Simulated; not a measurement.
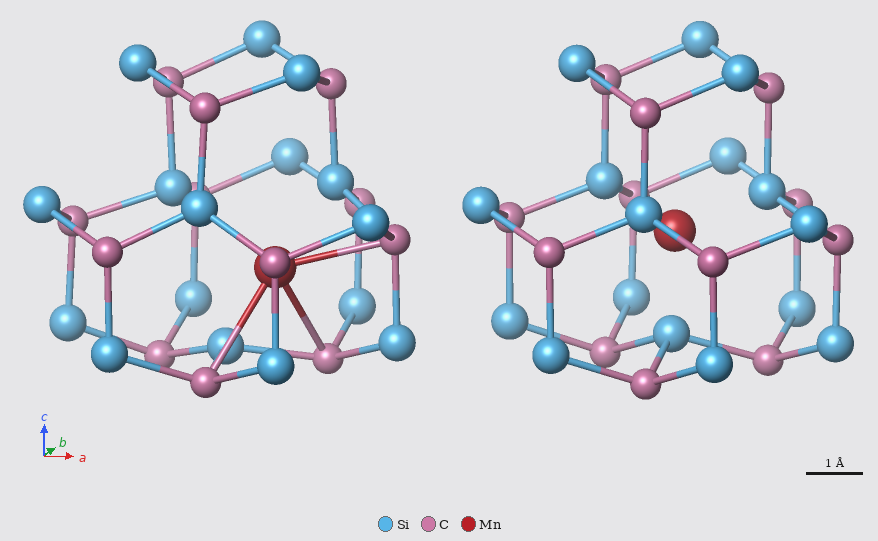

Two geometries of a defect cell of composition Si96C95Mn (cell charge +1), drawn at one scale. One is the start of a relaxation, the other its converged end. The picture is a ball-and-stick view of the atoms within 4.2 Å of the atom that moves most (axes of the cell of the calculation (origin shifted)), seen slightly off an axis.

Computed with an electronic-structure code, DFT, PBEsol, PAW, plane waves. Set-up: plane-wave cutoff 420 eV; k-point mesh 1 × 1 × 1; mesh shifted by (0.25, 0.25, 0.25); no spin polarisation; atoms relaxed in a fixed cell; force threshold 0.03 eV/Å; at most 80 steps.

**Which of the two is the end point?**

The left one is the relaxed one. The largest move is that of the Mn atom, 1.15 Å roughly along [3 −1 −2]. Largest moves by element: Mn 1.15 Å, Si 0.33 Å, C 0.16 Å. The lattice vectors keep their values. Near-neighbour distances that change, for instance: Mn–Si 1.944 → 2.874 Å, C–Mn 3.070 → 2.232 Å, C–Mn 3.034 → 2.482 Å, Si–Si 3.106 → 3.579 Å. New bonds form, among them: C–Mn (3.03 → 2.48 Å), C–Mn (3.06 → 2.22 Å), C–Mn (3.07 → 2.23 Å). Bond angles that change, for instance: C–Si–C 109.6° → 120.9°, C–Si–C 106.3° → 116.9°, C–Si–C 112.2° → 121.1°. The energy falls by 9.222 eV per cell of the calculation in 17 geometry steps. The largest force component goes from 8.3 to 0.0049 eV/Å.

Limits of the set-up: an element that often carries a moment was run without spin polarisation; the cell is charged, on a uniform background, and energies carry no finite-size correction.

Run time: the PBEsol relaxation behind this (192 atoms in its input) took 56 s of wall time on one NVIDIA GB300 GPU, with 8 threads of Arm Neoverse V2. Command: `dft run in.yaml --threads 8 --pin off --max-ram 118750MiB --runs-dir r --events-out ev --progress --plain --backend cuda --devices 0,`. The host was shared with other jobs. The program was a development build.
